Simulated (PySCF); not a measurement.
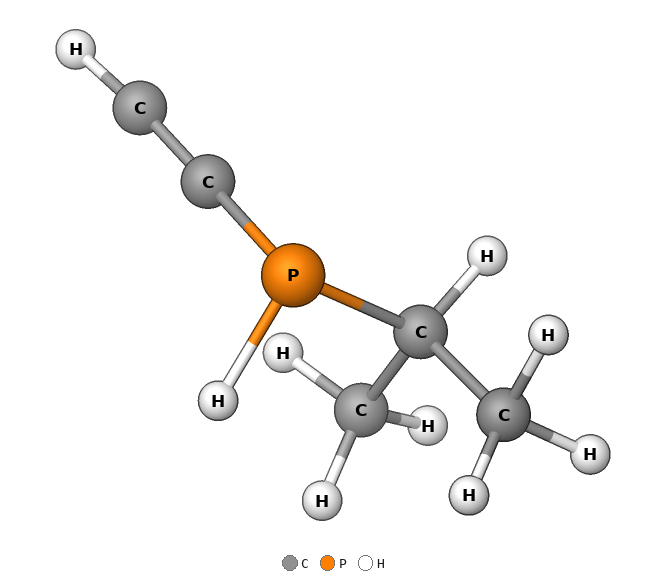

Geometry: a distorted geometry made from a computed GFN2-xTB structure, not a minimum. Method: PBE0/def2-SVPD, gas phase (PySCF 2.14.0). Excitations: vertical, linear response.

What does the calculation give?

The species is C₅H₉P (`C#CPC(C)C`).
- dipole moment: 1.39 D
- HOMO energy (Kohn–Sham orbital): −6.81 eV
- LUMO energy (Kohn–Sham orbital): −0.30 eV
- HOMO–LUMO gap: 6.51 eV
- mean static polarisability: 87.4 bohr³
- lowest vertical singlet excitation: 5.06 eV
- its oscillator strength: 0.013
- brightest of the 5 lowest singlets: 6.63 eV
- its oscillator strength: 0.05

Timing: the TDDFT PBE0/def2-SVPD run behind this (15 atoms in its input) took 22 s on one thread of Arm Neoverse V2, with a peak memory of 0.81 GiB. The host was shared with other jobs, which can slow a run.
